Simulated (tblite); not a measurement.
# Run report: C$_{5}$H$_{8}$BBrS, geometry relaxation (part 4 of 4)

C$_{5}$H$_{8}$BBrS; GFN2-xTB geometry optimisation, gas phase (tblite 0.8.0). It belongs to a series of runs on one base structure; here: H on C replaced by SCH3.

Geometry of the input (Å):
```
C  -3.3219  0.4511  0.4122
S  -2.4017  -0.7361  -0.5903
C  -0.6187  -0.3647  -0.5950
C  0.0060  -0.5224  0.7624
C  1.4211  -0.1932  0.6323
C  2.5832  0.1056  0.5095
B  4.0621  0.4626  0.3721
Br 5.5288  -0.8511  0.7222
H  -2.6868  1.3715  0.5147
H  -3.5096  -0.0317  1.4119
H  -4.2756  0.6922  -0.0978
H  -0.1364  -1.1229  -1.2489
H  -0.4679  0.6561  -0.9540
H  -0.1306  -1.5953  1.1010
H  -0.4318  0.1446  1.5291
H  4.3722  1.5425  0.0420
```

## Trajectory as extended XYZ, continued
```
16
Properties=species:S:1:pos:R:3:forces:R:3 step=140 energy=-634.52438
C    -3.1719    0.5230    0.4171   -0.0020   0.0020   0.0070
S    -2.4508   -0.7967   -0.5996   -0.0020   0.0030  -0.0010
C    -0.7021   -0.2830   -0.5956    0.0020   0.0000   0.0000
C     0.0309   -0.7101    0.6768    0.0010   0.0030  -0.0020
C     1.4197   -0.3243    0.6119   -0.0010   0.0000   0.0010
C     2.5729    0.0292    0.5086   -0.0070   0.0040  -0.0080
B     4.0083    0.4274    0.4047   -0.0030  -0.0050   0.0070
Br    5.2999   -0.4632    1.4270   -0.0010  -0.0010   0.0090
H    -2.9527    1.4877   -0.0332   -0.0010  -0.0100   0.0080
H    -2.7851    0.4729    1.4312   -0.0010   0.0000  -0.0070
H    -4.2436    0.3534    0.4252    0.0100   0.0030   0.0060
H    -0.2567   -0.7637   -1.4663    0.0020  -0.0040  -0.0030
H    -0.6653    0.7985   -0.7295   -0.0030   0.0000  -0.0070
H    -0.0446   -1.7945    0.8001    0.0010   0.0020  -0.0020
H    -0.4221   -0.2382    1.5544    0.0000   0.0030  -0.0060
H     4.3555    1.2906   -0.3093    0.0040   0.0030  -0.0030
16
Properties=species:S:1:pos:R:3:forces:R:3 step=144 energy=-634.52453
C    -3.1705    0.5232    0.4205    0.0120  -0.0160  -0.0070
S    -2.4516   -0.7927   -0.6024    0.0070  -0.0060  -0.0050
C    -0.7016   -0.2825   -0.5977   -0.0030  -0.0040  -0.0110
C     0.0303   -0.7094    0.6754   -0.0110   0.0000  -0.0080
C     1.4189   -0.3248    0.6112   -0.0010   0.0020  -0.0060
C     2.5715    0.0294    0.5051    0.0020  -0.0060   0.0090
B     4.0072    0.4261    0.4052    0.0080   0.0170  -0.0180
Br    5.2964   -0.4554    1.4386   -0.0090   0.0040   0.0040
H    -2.9476    1.4889   -0.0247   -0.0050   0.0030   0.0050
H    -2.7842    0.4658    1.4339   -0.0040   0.0040   0.0080
H    -4.2420    0.3542    0.4250   -0.0020   0.0120   0.0140
H    -0.2577   -0.7670   -1.4675    0.0000   0.0090   0.0060
H    -0.6630    0.7990   -0.7338    0.0010  -0.0120  -0.0050
H    -0.0453   -1.7939    0.7986   -0.0030   0.0030   0.0010
H    -0.4223   -0.2365    1.5524   -0.0050   0.0010  -0.0010
H     4.3539    1.2847   -0.3162    0.0110  -0.0120   0.0130
16
Properties=species:S:1:pos:R:3:forces:R:3 step=147 energy=-634.52508
C    -3.1604    0.5199    0.4326    0.0080  -0.0030   0.0000
S    -2.4559   -0.7892   -0.6081   -0.0010  -0.0140   0.0020
C    -0.7051   -0.2849   -0.6101   -0.0080  -0.0050  -0.0170
C     0.0265   -0.7054    0.6644   -0.0030  -0.0030   0.0130
C     1.4142   -0.3189    0.6068   -0.0030   0.0130  -0.0350
C     2.5654    0.0388    0.4998    0.0370  -0.0150   0.0330
B     4.0042    0.4265    0.4111    0.0090   0.0150  -0.0370
Br    5.2785   -0.4395    1.4758   -0.0170   0.0050   0.0070
H    -2.9334    1.4890   -0.0042   -0.0080  -0.0070   0.0150
H    -2.7704    0.4500    1.4445   -0.0080   0.0030  -0.0110
H    -4.2327    0.3573    0.4402   -0.0080   0.0160   0.0160
H    -0.2668   -0.7758   -1.4782    0.0210  -0.0040  -0.0080
H    -0.6642    0.7952   -0.7546    0.0070   0.0000   0.0020
H    -0.0431   -1.7896    0.7926   -0.0260   0.0050   0.0000
H    -0.4283   -0.2290    1.5382   -0.0160  -0.0080   0.0090
H     4.3637    1.2646   -0.3272    0.0160   0.0010   0.0120
16
Properties=species:S:1:pos:R:3:forces:R:3 step=151 energy=-634.52658
C    -3.1431    0.5092    0.4632   -0.0310   0.0080   0.0040
S    -2.4701   -0.7858   -0.6170   -0.0030   0.0140   0.0180
C    -0.7161   -0.2918   -0.6434    0.0160  -0.0010   0.0230
C     0.0197   -0.6908    0.6375    0.0020   0.0100  -0.0210
C     1.4093   -0.3062    0.5791   -0.0060   0.0170  -0.0090
C     2.5648    0.0454    0.4938   -0.0210  -0.0110  -0.0030
B     4.0062    0.4273    0.4202    0.0150  -0.0600   0.0280
Br    5.2445   -0.3919    1.5658   -0.0290   0.0220  -0.0110
H    -2.8937    1.4854    0.0561    0.0080  -0.0050   0.0040
H    -2.7581    0.4010    1.4733    0.0140  -0.0030  -0.0070
H    -4.2204    0.3787    0.4714    0.0100  -0.0120  -0.0110
H    -0.2862   -0.8029   -1.5045    0.0090   0.0020   0.0060
H    -0.6700    0.7854   -0.8095    0.0060  -0.0110   0.0040
H    -0.0519   -1.7731    0.7814   -0.0120   0.0070   0.0030
H    -0.4378   -0.2021    1.5040    0.0110  -0.0120  -0.0100
H     4.3953    1.2211   -0.3480    0.0110   0.0350  -0.0180
16
Properties=species:S:1:pos:R:3:forces:R:3 step=154 energy=-634.52716
C    -3.1403    0.5071    0.4722   -0.0010  -0.0070  -0.0050
S    -2.4730   -0.7808   -0.6202    0.0050   0.0050   0.0010
C    -0.7168   -0.2929   -0.6494   -0.0040   0.0040   0.0020
C     0.0184   -0.6879    0.6312   -0.0110   0.0000  -0.0090
C     1.4082   -0.3072    0.5666   -0.0040  -0.0010   0.0120
C     2.5642    0.0418    0.4817    0.0010  -0.0090  -0.0050
B     4.0060    0.4236    0.4175    0.0160  -0.0150   0.0080
Br    5.2288   -0.3677    1.5974   -0.0190   0.0140  -0.0100
H    -2.8764    1.4854    0.0806    0.0020   0.0070  -0.0020
H    -2.7617    0.3798    1.4822    0.0040   0.0010   0.0080
H    -4.2184    0.3868    0.4701    0.0000  -0.0080  -0.0040
H    -0.2873   -0.8093   -1.5080   -0.0090   0.0130   0.0090
H    -0.6668    0.7836   -0.8184    0.0030  -0.0070  -0.0090
H    -0.0602   -1.7686    0.7819    0.0090  -0.0050   0.0020
H    -0.4344   -0.1934    1.4963    0.0020   0.0030   0.0020
H     4.4023    1.2087   -0.3582    0.0050   0.0050   0.0000
16
Properties=species:S:1:pos:R:3:forces:R:3 step=158 energy=-634.52753
C    -3.1360    0.5065    0.4830   -0.0040  -0.0030   0.0030
S    -2.4780   -0.7769   -0.6193   -0.0010   0.0010  -0.0050
C    -0.7222   -0.2913   -0.6570    0.0050  -0.0010  -0.0010
C     0.0181   -0.6887    0.6188    0.0100   0.0020   0.0160
C     1.4086   -0.3102    0.5526    0.0070  -0.0010   0.0000
C     2.5656    0.0355    0.4669    0.0050  -0.0120   0.0030
B     4.0085    0.4173    0.4172   -0.0020   0.0180  -0.0060
Br    5.2063   -0.3254    1.6520   -0.0120   0.0060  -0.0100
H    -2.8713    1.4864    0.0962    0.0000   0.0060  -0.0050
H    -2.7538    0.3729    1.4909    0.0080  -0.0010   0.0090
H    -4.2140    0.3878    0.4852   -0.0110  -0.0010  -0.0040
H    -0.2977   -0.8073   -1.5172    0.0010  -0.0070  -0.0190
H    -0.6696    0.7844   -0.8266   -0.0050   0.0140  -0.0050
H    -0.0598   -1.7696    0.7692    0.0030   0.0010   0.0010
H    -0.4303   -0.1940    1.4859   -0.0040  -0.0020   0.0110
H     4.4181    1.1814   -0.3740    0.0000  -0.0190   0.0110
16
Properties=species:S:1:pos:R:3:forces:R:3 step=161 energy=-634.52783
C    -3.1367    0.5108    0.4859   -0.0080  -0.0020   0.0020
S    -2.4793   -0.7704   -0.6197    0.0050   0.0070   0.0060
C    -0.7232   -0.2849   -0.6563    0.0180  -0.0030  -0.0050
C     0.0201   -0.6971    0.6145    0.0010   0.0070  -0.0090
C     1.4116   -0.3218    0.5482   -0.0080   0.0000  -0.0020
C     2.5697    0.0198    0.4596   -0.0020   0.0050  -0.0050
B     4.0100    0.4111    0.4128    0.0010   0.0100   0.0160
Br    5.1931   -0.2745    1.6946   -0.0060   0.0070  -0.0180
H    -2.8855    1.4920    0.0922   -0.0050  -0.0040   0.0010
H    -2.7424    0.3852    1.4904    0.0080  -0.0040  -0.0020
H    -4.2135    0.3807    0.5003   -0.0040   0.0060  -0.0040
H    -0.3010   -0.7926   -1.5229    0.0000  -0.0060  -0.0090
H    -0.6709    0.7927   -0.8180   -0.0020  -0.0070   0.0160
H    -0.0579   -1.7801    0.7516   -0.0040   0.0130   0.0020
H    -0.4269   -0.2127    1.4885    0.0070  -0.0070   0.0020
H     4.4253    1.1508   -0.3982   -0.0020  -0.0230   0.0080
16
Properties=species:S:1:pos:R:3:forces:R:3 step=165 energy=-634.52810
C    -3.1364    0.5126    0.4899    0.0050   0.0010   0.0000
S    -2.4806   -0.7647   -0.6211   -0.0040  -0.0090   0.0000
C    -0.7229   -0.2833   -0.6587   -0.0170   0.0020   0.0000
C     0.0212   -0.7016    0.6087    0.0000  -0.0060   0.0040
C     1.4117   -0.3253    0.5437    0.0050   0.0050  -0.0020
C     2.5692    0.0180    0.4569    0.0060   0.0080  -0.0030
B     4.0091    0.4094    0.4136    0.0170   0.0080  -0.0030
Br    5.1803   -0.2394    1.7248   -0.0030   0.0060  -0.0090
H    -2.8904    1.4948    0.0958   -0.0010   0.0030   0.0020
H    -2.7345    0.3863    1.4914   -0.0030   0.0000  -0.0030
H    -4.2130    0.3806    0.5096    0.0020  -0.0020   0.0000
H    -0.3053   -0.7864   -1.5306    0.0060   0.0010   0.0080
H    -0.6712    0.7950   -0.8121    0.0070   0.0090  -0.0010
H    -0.0549   -1.7848    0.7412   -0.0060  -0.0100  -0.0040
H    -0.4239   -0.2242    1.4874   -0.0050   0.0040  -0.0030
H     4.4339    1.1219   -0.4169   -0.0080  -0.0200   0.0150
16
Properties=species:S:1:pos:R:3:forces:R:3 step=168 energy=-634.52836
C    -3.1383    0.5168    0.4913   -0.0040   0.0020   0.0000
S    -2.4816   -0.7605   -0.6194   -0.0020   0.0110   0.0000
C    -0.7246   -0.2763   -0.6564    0.0080  -0.0010   0.0170
C     0.0236   -0.7125    0.6030    0.0080  -0.0030   0.0080
C     1.4142   -0.3339    0.5408   -0.0020   0.0000  -0.0090
C     2.5715    0.0109    0.4535   -0.0040   0.0040   0.0050
B     4.0113    0.4040    0.4110   -0.0010  -0.0050  -0.0110
Br    5.1671   -0.1747    1.7665    0.0030   0.0000   0.0050
H    -2.9019    1.5002    0.0941    0.0080  -0.0010  -0.0050
H    -2.7301    0.3961    1.4906    0.0000  -0.0030   0.0020
H    -4.2140    0.3791    0.5177   -0.0020  -0.0080   0.0010
H    -0.3075   -0.7680   -1.5349    0.0010   0.0080  -0.0010
H    -0.6720    0.8044   -0.7931   -0.0050  -0.0040  -0.0100
H    -0.0511   -1.7980    0.7180    0.0010   0.0000  -0.0010
H    -0.4201   -0.2503    1.4907   -0.0060   0.0020  -0.0070
H     4.4458    1.0716   -0.4501   -0.0040  -0.0020   0.0030
16
Properties=species:S:1:pos:R:3:forces:R:3 step=172 energy=-634.52851
C    -3.1337    0.5167    0.4981    0.0000   0.0000  -0.0010
S    -2.4835   -0.7532   -0.6248    0.0040   0.0050   0.0000
C    -0.7254   -0.2732   -0.6597    0.0010   0.0020  -0.0060
C     0.0217   -0.7149    0.5979   -0.0020   0.0020  -0.0010
C     1.4120   -0.3365    0.5360    0.0020  -0.0060   0.0070
C     2.5701    0.0059    0.4531    0.0020   0.0030  -0.0020
B     4.0100    0.3978    0.4093    0.0060   0.0000  -0.0030
Br    5.1526   -0.1232    1.7997   -0.0030   0.0020  -0.0030
H    -2.8915    1.5022    0.1092   -0.0030  -0.0070   0.0020
H    -2.7257    0.3846    1.4964   -0.0060  -0.0010  -0.0070
H    -4.2099    0.3822    0.5226    0.0020   0.0030   0.0050
H    -0.3087   -0.7615   -1.5402   -0.0010   0.0000  -0.0020
H    -0.6712    0.8078   -0.7943   -0.0040  -0.0010   0.0000
H    -0.0531   -1.8010    0.7076    0.0020   0.0010   0.0030
H    -0.4233   -0.2559    1.4863    0.0000   0.0000   0.0030
H     4.4519    1.0311   -0.4736    0.0000  -0.0040   0.0040
```

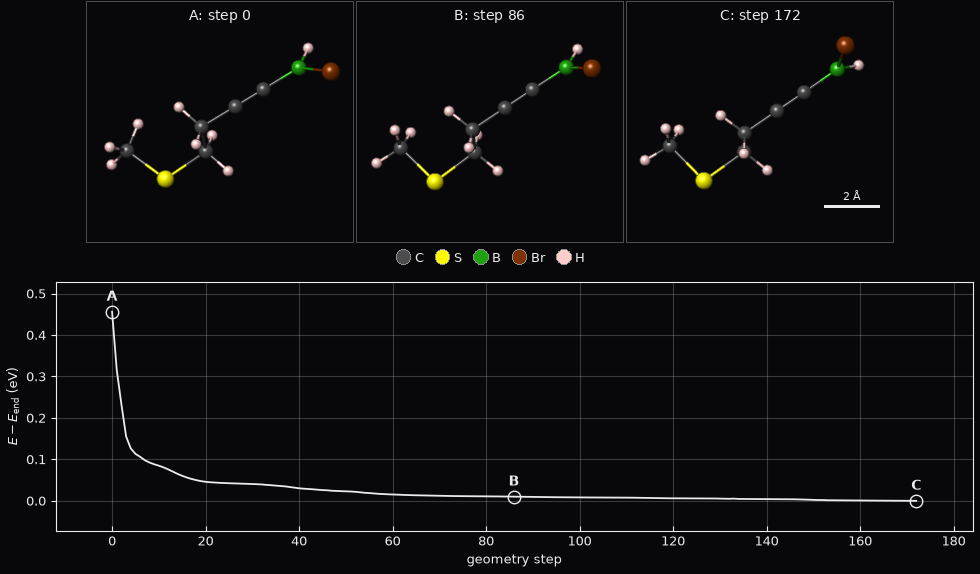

Frames of the relaxation (ball-and-stick view, seen at a tilt) above the curves, on which the letters mark them (steps are counted from 0).

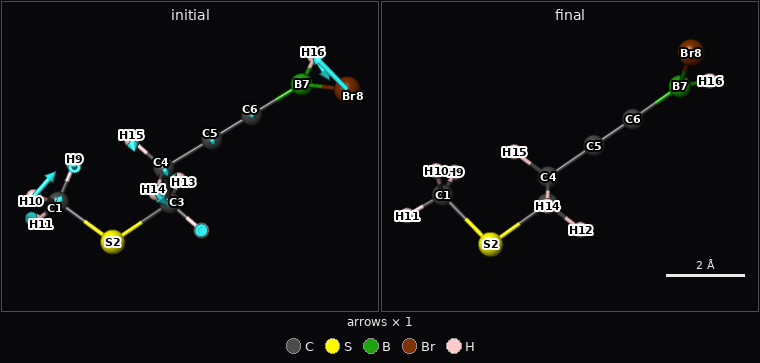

Before (left) and after (right) the relaxation, at one scale (ball-and-stick view, seen at a tilt). The teal arrows give the displacements, at true length. The energy falls by 0.456 eV in 172 geometry steps. The largest force component goes from 1.6 to 0.007 eV/Å. The atom that moves furthest after the best rigid fit is Br8 (1.34 Å). Largest moves by element: Br 1.34 Å, H 0.90 Å, C 0.25 Å, B 0.09 Å, S 0.09 Å. Distances before and after: B7–Br8 2.000 → 1.874 Å, C1–H10 1.126 → 1.087 Å, C1–H9 1.123 → 1.087 Å, C6–B7 1.528 → 1.493 Å. Among the angles that change: C1–S2–C3 111.5° → 100.0°, C4–C3–H12 106.2° → 110.4°, C3–C4–C5 107.4° → 111.1°. (Atoms are counted from 1 in the order of the input.)

## Results in brief

```csv
quantity,value
outcome,converged
total energy,−634.5285 eV
wall time,1.4 s
peak memory,0.18 GiB
```

Hardware: one thread of Arm Neoverse V1. The host was shared with other jobs.
